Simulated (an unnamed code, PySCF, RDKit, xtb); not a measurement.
# NaBH2O2: from the formula to a structure

Only the formula NaBH2O2 is given. Aim: find the structure of lowest free energy at 1000 K, then its properties.

Plan: many cheap relaxations first (GFN2-xTB), then density-functional screening, relaxation at B3LYP/6-31G*, vibrations and a final energy. The numbers are computed, not measured.

4 further runs of the same task are left out: 4 set aside as unsound or not needed.

## 1. Candidates

A program enumerates the bonding patterns with one Lewis structure each (two rings at most, one unusual centre or charged pair), with their diastereomers. O–O, O–halogen and N–halogen bonds and N–N–N chains are not drawn. That gives 12 candidates.

| label | SMILES | spin |
| --- | --- | --- |
| c175 | O/B=[O+]/[NaH-] | singlet |
| c228 | O=B[OH+][NaH-] | singlet |
| c298 | O[B](O)[Na] | singlet |
| c583 | O=[B][Na-][OH2+] | singlet |
| c586 | O/B=[O+]\[NaH-] | singlet |
| c611 | O=[BH-][OH+][Na] | singlet |
| c619 | B1[O][Na-][OH+]1 | singlet |
| c653 | O[B]1[OH+][Na-]1 | singlet |
| c787 | O=[B-]([OH2+])[Na] | singlet |
| c793 | O[B+][Na-][OH] | singlet |
| c980 | B=[O+][Na-][OH] | singlet |
| c992 | OB[O][Na] | singlet |

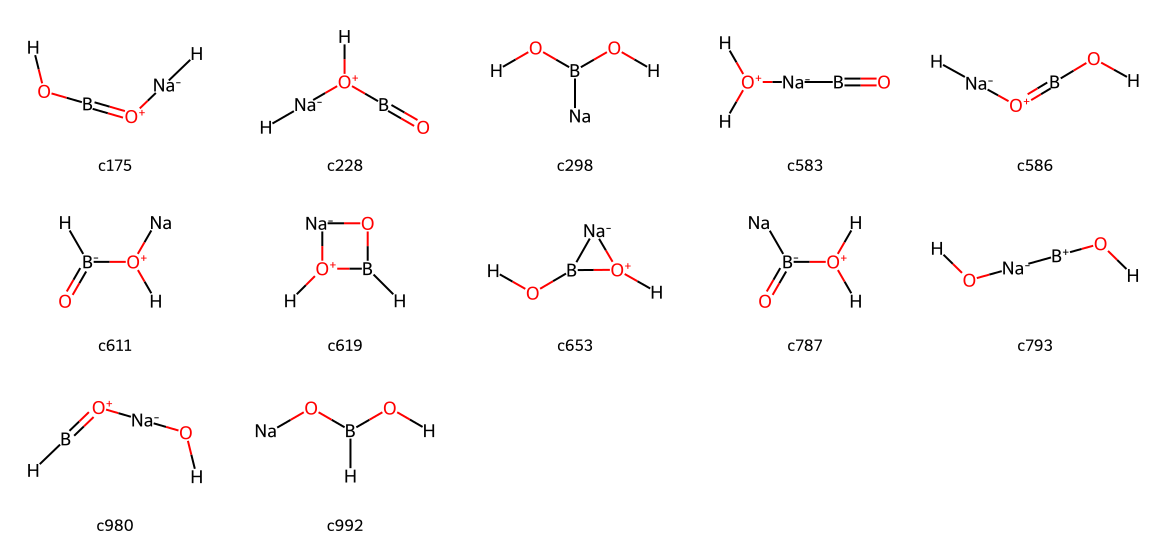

Structural formulas of the candidates.

Candidates are built by distance geometry, with a force field where one applies, in up to four conformers (letters a to d). 10 starts with atoms placed at random are added, to find patterns that the rules miss.

## 2. First filter: tight binding

All 22 starts are relaxed the same way. One of them, c787a (enumerated, embedded by distance geometry and UFF), in full:

start.xyz

```xyz
6
c787a
B     -0.010216    -1.186461    -0.292868
Na    -0.758659     0.726778    -1.380934
O     -0.066131    -2.383887    -0.947375
O      0.386898    -1.085419     1.152683
H      0.386597    -0.261984     1.594903
H      0.737083    -1.970406     1.599398
```

Run with:

```
$ xtb start.xyz --gfn 2 --opt
```

What it wrote (excerpt; [...] marks lines left out):

```text
* xtb version 6.7.1
[...]
          :  # basis functions                  18          :
[...]
          :  # electrons                        18          :
[...]
          :  Hamiltonian                  GFN2-xTB          :
[...]
          :  net charge                          0          :
          :  unpaired electrons                  0          :
[...]
   *** convergence criteria satisfied after 18 iterations ***
[...]
   *** GEOMETRY OPTIMIZATION CONVERGED AFTER 88 ITERATIONS ***
[...]
   *** convergence criteria satisfied after 3 iterations ***
[...]
         ::                     SUMMARY                     ::
         :::::::::::::::::::::::::::::::::::::::::::::::::::::
         :: total energy             -10.633662232170 Eh    ::
         :: gradient norm              0.000240443691 Eh/a0 ::
         :: HOMO-LUMO gap              2.712450711209 eV    ::
         ::.................................................::
         :: SCC energy               -10.717108715998 Eh    ::
         :: -> isotropic ES            0.094685742301 Eh    ::
         :: -> anisotropic ES         -0.000484083853 Eh    ::
         :: -> anisotropic XC         -0.000388054037 Eh    ::
         :: -> dispersion             -0.001773876568 Eh    ::
         :: repulsion energy           0.083446483828 Eh    ::
         :: add. restraining           0.000000000000 Eh    ::
         :: total charge              -0.000000000000 e     ::
         :::::::::::::::::::::::::::::::::::::::::::::::::::::
[...]
         9        2.0000           -0.2811767              -7.6512 (HOMO)
        10                         -0.1814960              -4.9388 (LUMO)
[...]
     #   Z          covCN         q      C6AA      α(0)
     1   5 B        1.612     0.131    41.504    13.577
     2  11 Na       2.385     0.436    71.599    27.383
     3   8 O        1.442    -0.550    24.224     6.632
     4   8 O        2.051    -0.605    25.223     6.783
     5   1 H        0.805     0.279     0.786     1.393
     6   1 H        1.269     0.308     0.680     1.288
[...]
     #   Z sym  total        # sym  WBO       # sym  WBO       # sym  WBO
 ---------------------------------------------------------------------------
     1   5 B    2.756 --     3 O    2.041     2 Na   0.695
     2  11 Na   0.893 --     1 B    0.695     3 O    0.126
     3   8 O    2.246 --     1 B    2.041     2 Na   0.126
     4   8 O    1.868 --     5 H    0.920     6 H    0.841
     5   1 H    0.922 --     4 O    0.920
     6   1 H    0.905 --     4 O    0.841
 ---------------------------------------------------------------------------
[...]
molecular dipole:
                 x           y           z       tot (Debye)
 q only:       -0.144       0.920      -0.652
   full:        1.059       1.254      -0.064       4.175
molecular quadrupole (traceless):
[...]
          | TOTAL ENERGY              -10.633662232170 Eh   |
          | GRADIENT NORM               0.000240443691 Eh/α |
          | HOMO-LUMO GAP               2.712450711209 eV   |
           -------------------------------------------------
[...]
```

## 3. The minima found

22 of the 22 relaxations converged; 14 ended on a minimum already found. 8 distinct structures remain:

| label | start | SMILES after | spin | energy (kcal/mol) | note |
| --- | --- | --- | --- | --- | --- |
| c619a | drawn and random | [O]1[BH]2[OH][Na]12 ‡ | singlet | 0.0 | bonds changed |
| c586a | drawn and random | [OH][B]1[O][NaH]1 ‡ | singlet | 4.0 | bonds changed |
| c946 | random and drawn | [OH][B][O][NaH] ‡ | singlet | 5.2 |  |
| c653a | drawn | [OH][B]1[OH][Na]1 ‡ | singlet | 53.7 |  |
| c298a | drawn and random | [OH][B]1[OH][Na]1 ‡ | singlet | 55.4 | bonds changed |
| c787a | drawn and random | [H]1[OH][Na]12[B][O]2 ‡ | singlet | 56.8 | bonds changed |
| c352 | random | [H]1[BH]23[O]4[O]2[Na]143 ‡ | singlet | 69.0 |  |
| c339 | random | [H]1[BH]2[O][O][Na]12 ‡ | singlet | 86.8 |  |

‡ marks the bonded skeleton alone, with all bonds drawn single: no Lewis structure was assigned that passes a check against the bond lengths.

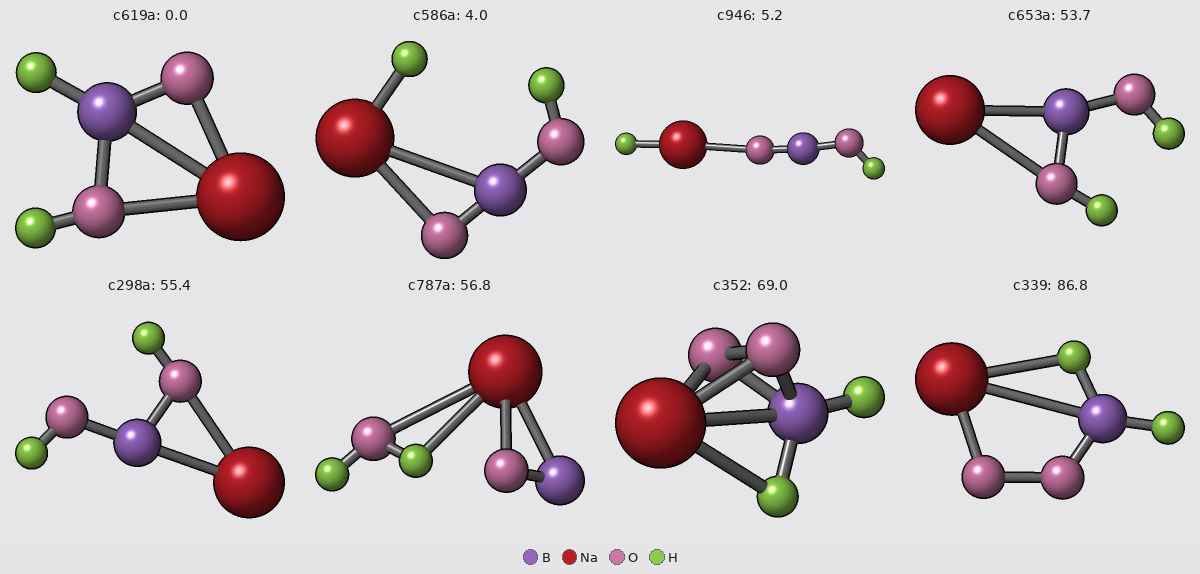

The 8 lowest minima that did not fall apart, with their GFN2-xTB energies in kcal/mol.

## 4. Single points on the low minima

A choice of the minima (the low ones first, few conformers of a pattern, up to a cap) and the lowest that fell apart get a single point at r2SCAN-D4/def2-SVP on the tight-binding geometry, and one at HF/STO-3G for comparison. The lowest singlets are also tried as triplets at the same geometry (label ending in t). The first, c619a:

input.yaml

```yaml
crystal:
  periodic: [false, false, false]
  atoms:
    - {symbol: B, position_ang: [-0.437151, -0.869114, 0.262630]}
    - {symbol: Na, position_ang: [1.631630, 0.126980, 0.622299]}
    - {symbol: O, position_ang: [-0.261047, 0.377240, 0.450793]}
    - {symbol: O, position_ang: [0.753654, -1.734691, 0.272911]}
    - {symbol: H, position_ang: [-1.465028, -1.441510, 0.075550]}
    - {symbol: H, position_ang: [0.484151, -2.641747, 0.119433]}
basis:
  gaussian: {orbitals: def2-SVP}
scf: {lower_state_search: off}
hamiltonian: {xc: {name: r2SCAN}, dispersion: d4}
```

Run with:

```
$ dft run input.yaml --threads 1 --pin off --max-ram 2610MiB --events-out events.jsonl --progress --plain --runs-dir runs
```

What it wrote (excerpt; [...] marks lines left out):

```text
Warning: RAYON_NUM_THREADS=1 ignored (pool sized by the plan → 1); use --threads N
Functional definition: r2SCAN
  name "r2SCAN"
[...]
731 factors; their error is unknown
[...]
mean field -9214.07440404 eV, -338.6109888244 hartree, gradient 3.9e-6 eV, S^2 0.000000; 0 other end points of the search recorded, 0 dependent functions left out
reference -9214.07442057 eV, -338.6109894320 hartree; 17, 17 occupied and 50, 50 virtual orbitals, 731 factors
Total energy: -9214.09252299 eV, -338.6116546838 hartree
Checks for a lower state left out: stability, starts, cluster_reference, orbital_swaps, neighbouring_geometries, increment
```

It took 2.8 s on 1 thread of Intel Xeon at 2.50GHz (Skylake/Cascade Lake), shared host.

Relative energies in kcal/mol, each column from its lowest structure that stays in one piece:

| label | SMILES | spin | GFN2-xTB | HF/STO-3G | r2SCAN-D4/def2-SVP |
| --- | --- | --- | --- | --- | --- |
| c619a | [O]1[BH]2[OH][Na]12 ‡ | singlet | 0.0 | 0.0 | 0.0 |
| c586a | [OH][B]1[O][NaH]1 ‡ | singlet | 4.0 | 99.0 | 46.9 |
| c653a | [OH][B]1[OH][Na]1 ‡ | singlet | 53.7 | 95.6 | 54.6 |
| c946 | [OH][B][O][NaH] ‡ | singlet | 5.2 | 105.1 | 57.0 |
| c653at | [OH][B]1[OH][Na]1 ‡ | triplet | – | – | 103.3 |
| c619at | [O]1[BH]2[OH][Na]12 ‡ | triplet | – | – | 112.1 |
| c586at | [OH][B]1[O][NaH]1 ‡ | triplet | – | – | 139.3 |

‡ marks the bonded skeleton alone, with all bonds drawn single: no Lewis structure was assigned that passes a check against the bond lengths.

## 5. Third filter: density-functional geometries

3 candidates are relaxed at B3LYP/6-31G* (chosen among the lowest in one piece). The first, c619a:

input.yaml

```yaml
crystal:
  periodic: [false, false, false]
  atoms:
    - symbol: B
      position_ang: [-0.437151, -0.869114, 0.262630]
    - symbol: Na
      position_ang: [1.631630, 0.126980, 0.622299]
    - symbol: O
      position_ang: [-0.261047, 0.377240, 0.450793]
    - symbol: O
      position_ang: [0.753654, -1.734691, 0.272911]
    - symbol: H
      position_ang: [-1.465028, -1.441510, 0.075550]
    - symbol: H
      position_ang: [0.484151, -2.641747, 0.119433]
basis:
  gaussian:
    orbitals: 6-31G_st_-spherical.json
hamiltonian:
  xc: {name: B3LYP}
scf:
  lower_state_search: "off"
relax:
  f_tol: 0.003
```

The basis set 6-31G* is read from a file made from the Basis Set Exchange's data (not shown).

Run with:

```
$ dft run input.yaml --threads 1 --pin off --max-ram 2610MiB --events-out events.jsonl --progress --plain --runs-dir runs
```

What it wrote (excerpt; [...] marks lines left out):

```text
Warning: RAYON_NUM_THREADS=1 ignored (pool sized by the plan → 1); use --threads N
[...]
Functional definition: B3LYP
  name "B3LYP"
[...]
664 factors; integrals over basis functions are off by at most 3.6e-4 eV
[...]
mean field -9222.45911558 eV, -338.9191212903 hartree, gradient 4.3e-6 eV, S^2 0.000000; 0 other end points of the search recorded, 0 dependent functions left out
[...]
reference -9222.45938591 eV, -338.9191312249 hartree; 17, 17 occupied and 47, 47 virtual orbitals, 664 factors
relax step   1: F+E_penalty+E_count = -9222.45911558 eV  Δ(F+E_penalty+E_count) = +0.000e0 eV  max|allowed force component| = 2.378e0 eV/Å  Δτ_max = 0.0000 Å  (14 SCF iters, accepted)
[...]
relax step   3: F+E_penalty+E_count = -9222.70166100 eV  Δ(F+E_penalty+E_count) = -9.241e-2 eV  max|allowed force component| = 2.490e-1 eV/Å  Δτ_max = 0.0852 Å  (21 SCF iters, accepted)
[...]
relax step  10: F+E_penalty+E_count = -9222.70659288 eV  Δ(F+E_penalty+E_count) = -1.751e-7 eV  max|allowed force component| = 1.529e-4 eV/Å  Δτ_max = 0.0001 Å  (9 SCF iters, accepted)
Total energy: -9222.70685989 eV, -338.9282257258 hartree
Atom 0 at    -0.478598    -0.874050     0.257814 Å, force    -0.000060     0.000015    -0.000024 eV/Å
Atom 1 at     1.785751     0.160631     0.642539 Å, force    -0.000010    -0.000015     0.000011 eV/Å
Atom 2 at    -0.311458     0.397839     0.449368 Å, force     0.000065    -0.000051    -0.000011 eV/Å
Atom 3 at     0.716949    -1.725334     0.270259 Å, force    -0.000047     0.000153     0.000018 eV/Å
Atom 4 at    -1.509735    -1.486283     0.063319 Å, force     0.000055    -0.000022     0.000026 eV/Å
Atom 5 at     0.503300    -2.655644     0.120318 Å, force    -0.000003    -0.000080    -0.000020 eV/Å
Dipole moment:     1.356396    -0.110108     0.130839 e Å
Checks for a lower state left out: stability, starts, cluster_reference, orbital_swaps, neighbouring_geometries, increment
```

Run time: 40 s. Hardware: 1 thread of Intel Xeon at 2.50GHz (Skylake/Cascade Lake), shared host.

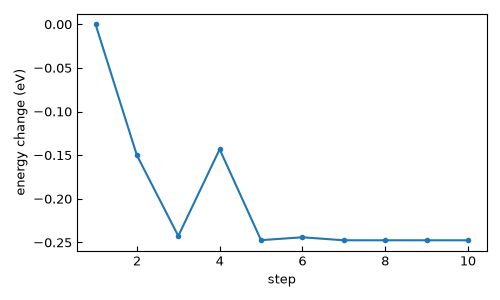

Energy along the run, all evaluated steps.

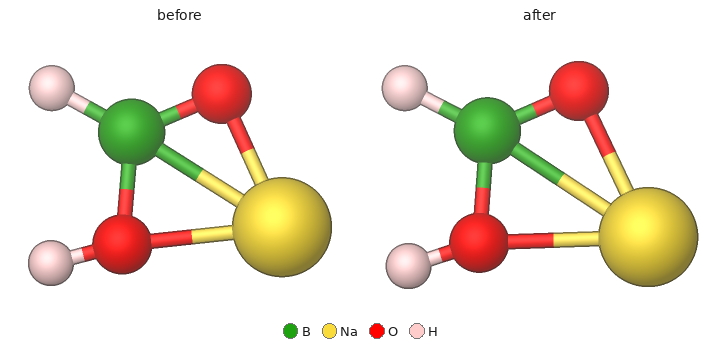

Before and after, at one scale.

After the run. Bond lengths: B1–Na2 2.519 Å, B1–O3 1.297 Å, Na2–O3 2.119 Å, B1–O4 1.468 Å, Na2–O4 2.199 Å, B1–H5 1.215 Å, O4–H6 0.966 Å. Some angles: B1–Na2–O3 31.0°, B1–Na2–O4 35.4°, O3–Na2–O4 66.4°, Na2–B1–O3 57.2°, Na2–B1–O4 60.3°, O3–B1–O4 117.6°, B1–O3–Na2 91.8°, B1–O4–Na2 84.3°, Na2–B1–H5 173.9°, O3–B1–H5 128.8°.

## 6. Ranking at B3LYP/6-31G*

| label | spin | r2SCAN-D4/def2-SVP (kcal/mol) | B3LYP/6-31G*, relaxed (kcal/mol) | time | note |
| --- | --- | --- | --- | --- | --- |
| c619a | singlet | 0.0 | 0.0 | 40 s |  |
| c586a | singlet | 46.9 | 10.5 | 76 s | rearranged to [OH][B]12[H][Na]1[O]2 ‡ |
| c653a | singlet | 54.6 | 55.9 | 52 s | rearranged to O[B](O)[Na] |

‡ marks the bonded skeleton alone, with all bonds drawn single: no Lewis structure was assigned that passes a check against the bond lengths.

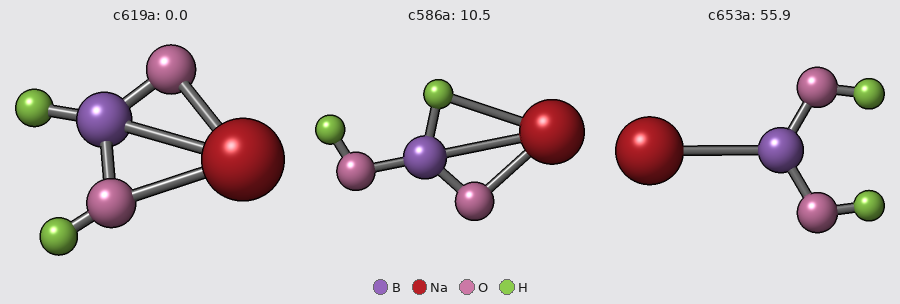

The relaxed structures, with energies at B3LYP/6-31G* in kcal/mol.

## 7. Are they minima? Harmonic frequencies

The lowest few in one piece go on as finalists. Harmonic vibrations at B3LYP/6-31G* test each finalist and give the zero-point energy and the thermal terms. The first, c619a:

input.yaml

```yaml
crystal:
  periodic: [false, false, false]
  atoms:
    - {symbol: B, position_ang: [-0.478598, -0.874050, 0.257814]}
    - {symbol: Na, position_ang: [1.785751, 0.160631, 0.642539]}
    - {symbol: O, position_ang: [-0.311458, 0.397839, 0.449368]}
    - {symbol: O, position_ang: [0.716949, -1.725334, 0.270259]}
    - {symbol: H, position_ang: [-1.509735, -1.486283, 0.063319]}
    - {symbol: H, position_ang: [0.503300, -2.655644, 0.120318]}
basis:
  gaussian:
    orbitals: 6-31G_st_-spherical.json
hamiltonian:
  xc: {name: B3LYP}
scf:
  lower_state_search: "off"
phonons: {}
```

The basis set 6-31G* is read from a file made from the Basis Set Exchange's data (not shown).

Run with:

```
$ dft run input.yaml --threads 1 --pin off --max-ram 2610MiB --events-out events.jsonl --progress --plain --runs-dir runs
```

What it wrote (excerpt; [...] marks lines left out):

```text
Warning: RAYON_NUM_THREADS=1 ignored (pool sized by the plan → 1); use --threads N
Functional definition: B3LYP
  name "B3LYP"
[...]
664 factors; integrals over basis functions are off by at most 4.2e-4 eV
[...]
mean field -9222.70657453 eV, -338.9282152388 hartree, gradient 3.8e-6 eV, S^2 0.000000; 0 other end points of the search recorded, 0 dependent functions left out
[...]
reference -9222.70684162 eV, -338.9282250543 hartree; 17, 17 occupied and 47, 47 virtual orbitals, 664 factors
[...]
664 factors; integrals over basis functions are off by at most 4.1e-4 eV
mean field -9222.70645515 eV, -338.9282108517 hartree, gradient 1.4e-6 eV, S^2 0.000000; 0 other end points of the search recorded, 0 dependent functions left out
[...]
reference -9222.70672228 eV, -338.9282206688 hartree; 17, 17 occupied and 47, 47 virtual orbitals, 664 factors
[...]
664 factors; integrals over basis functions are off by at most 4.2e-4 eV
[...]
reference -9222.70683598 eV, -338.9282248470 hartree; 17, 17 occupied and 47, 47 virtual orbitals, 664 factors
Total energy: -9222.70684162 eV, -338.9282250543 hartree
Atom 0 at    -0.478598    -0.874050     0.257814 Å, force     0.000086    -0.000011    -0.000014 eV/Å
Atom 1 at     1.785751     0.160631     0.642539 Å, force    -0.000034    -0.000006     0.000010 eV/Å
Atom 2 at    -0.311458     0.397839     0.449368 Å, force    -0.000023    -0.000049    -0.000019 eV/Å
Atom 3 at     0.716949    -1.725334     0.270259 Å, force     0.000011     0.000142     0.000023 eV/Å
Atom 4 at    -1.509735    -1.486283     0.063319 Å, force    -0.000007     0.000041     0.000029 eV/Å
Atom 5 at     0.503300    -2.655644     0.120318 Å, force    -0.000034    -0.000117    -0.000028 eV/Å
Dipole moment:     1.356396    -0.110108     0.130839 e Å
Vibrations: 166.04 271.52 386.04 439.43 599.55 873.05 893.97 1055.70 1121.31 1537.33 2515.32 3792.01 cm⁻¹, zero-point energy 0.846270 eV
Checks for a lower state left out: stability, starts, cluster_reference, orbital_swaps, neighbouring_geometries, increment
```

Wall time 1.8 min (1 thread of Intel Xeon at 2.50GHz (Skylake/Cascade Lake), shared host).

## 8. Thermal terms of the finalists

At 1000 K and 1 atm, ideal gas, rigid rotor and harmonic oscillator:

| label | SMILES | spin | point group | lowest mode (cm⁻¹) | zero-point (kcal/mol) | G − E (kcal/mol) |
| --- | --- | --- | --- | --- | --- | --- |
| c619a | [O]1[BH]2[OH][Na]12 ‡ | singlet | Cs | 166 | 19.5 | -57.3 |
| c586a | [OH][B]12[H][Na]1[O]2 ‡ | singlet | Cs | 124 | 19.1 | -59.2 |
| c653a | O[B](O)[Na] | singlet | C2v | 90 | 19.5 | -59.5 |

‡ marks the bonded skeleton alone, with all bonds drawn single: no Lewis structure was assigned that passes a check against the bond lengths.

## 9. Energies at the top level

Single points at CCSD(T)/def2-TZVPP on the refined geometries decide the order.

c619a, CCSD(T)/def2-TZVPP:

input.yaml

```yaml
crystal:
  periodic: [false, false, false]
  atoms:
    - symbol: B
      position_ang: [-0.478598, -0.874050, 0.257814]
    - symbol: Na
      position_ang: [1.785751, 0.160631, 0.642539]
    - symbol: O
      position_ang: [-0.311458, 0.397839, 0.449368]
    - symbol: O
      position_ang: [0.716949, -1.725334, 0.270259]
    - symbol: H
      position_ang: [-1.509735, -1.486283, 0.063319]
    - symbol: H
      position_ang: [0.503300, -2.655644, 0.120318]
basis:
  gaussian:
    orbitals: def2-TZVPP
correlation:
  method: ccsd_t
  frozen_orbitals: {Na: 1, H: 0, B: 1, O: 1}
```

Run with:

```
$ dft run input.yaml --threads 1 --pin off --max-ram 2610MiB --events-out events.jsonl --progress --plain --runs-dir runs
```

What it wrote (excerpt; [...] marks lines left out):

```text
Warning: RAYON_NUM_THREADS=1 ignored (pool sized by the plan → 1); use --threads N
Functional definition: HF
  name "HF"
[...]
1047 factors; integrals over basis functions are off by at most 1.2e-3 eV
[...]
mean field -9187.76780042 eV, -337.6442389728 hartree, gradient 2.6e-6 eV, S^2 0.000000; 0 other end points of the search recorded, 0 dependent functions left out
4 core orbitals not correlated: weight in the atoms' cores, before any rotation towards them, 1.000 or more for the frozen orbitals, at most 0.000 for the correlated occupied ones
reference -9187.76780042 eV, -337.6442389728 hartree; 13, 13 occupied and 136, 136 virtual orbitals, 1047 factors
second order -20.69306973 eV of doubles, -0.00000000 eV of singles
cycle   1  -20.47464117 eV  change    2.2e-1 eV  update   1.0e-1
[...]
cycle  12  -20.99515886 eV  change   -3.3e-6 eV  update   5.0e-6
perturbative correction -0.68663078 eV, -0.0252332158 hartree
Total energy: -9209.44959007 eV, -338.4410300458 hartree
```

It took 81 s on 1 thread of Intel Xeon at 2.50GHz (Skylake/Cascade Lake), shared host; peak memory 1.2 GiB.

## 10. c586a at CCSD(T)/def2-TZVPP

input.yaml

```yaml
crystal:
  periodic: [false, false, false]
  atoms:
    - {symbol: B, position_ang: [0.007996, -1.049305, 0.469909]}
    - {symbol: Na, position_ang: [-0.160254, -2.436357, -1.670410]}
    - {symbol: O, position_ang: [0.101046, -0.293951, 1.633645]}
    - {symbol: O, position_ang: [-0.817445, -2.032573, 0.233111]}
    - {symbol: H, position_ang: [0.796311, 0.372425, 1.547707]}
    - {symbol: H, position_ang: [0.845641, -0.696852, -0.428227]}
basis:
  gaussian: {orbitals: def2-TZVPP}
correlation: {method: ccsd_t, frozen_orbitals: {Na: 1, H: 0, B: 1, O: 1}}
magnetization: {spin_polarized: false, initial_magnetization: 0}
```

Run with:

```
$ dft run input.yaml --threads 1 --pin off --max-ram 2610MiB --events-out events.jsonl --progress --plain --runs-dir runs
```

What it wrote (excerpt; [...] marks lines left out):

```text
Warning: RAYON_NUM_THREADS=1 ignored (pool sized by the plan → 1); use --threads N
Functional definition: HF
  name "HF"
[...]
1048 factors; integrals over basis functions are off by at most 1.0e-3 eV
[...]
mean field -9187.35399974 eV, -337.6290320782 hartree, gradient 2.3e-6 eV, S^2 0.000000; 0 other end points of the search recorded, 0 dependent functions left out
4 core orbitals not correlated: weight in the atoms' cores, before any rotation towards them, 1.000 or more for the frozen orbitals, at most 0.000 for the correlated occupied ones
reference -9187.35399974 eV, -337.6290320782 hartree; 13, 13 occupied and 136, 136 virtual orbitals, 1048 factors
second order -20.68935596 eV of doubles, -0.00000000 eV of singles
cycle   1  -20.47123458 eV  change    2.2e-1 eV  update   1.0e-1
[...]
cycle  12  -20.99109694 eV  change   -4.2e-6 eV  update   5.6e-6
perturbative correction -0.69141249 eV, -0.0254089402 hartree
Total energy: -9209.03650917 eV, -338.4258496027 hartree
```

It took 64 s on 1 thread of Intel Xeon at 2.50GHz (Skylake/Cascade Lake), shared host; peak memory 1.2 GiB.

(Continued in part 2 of 2.)
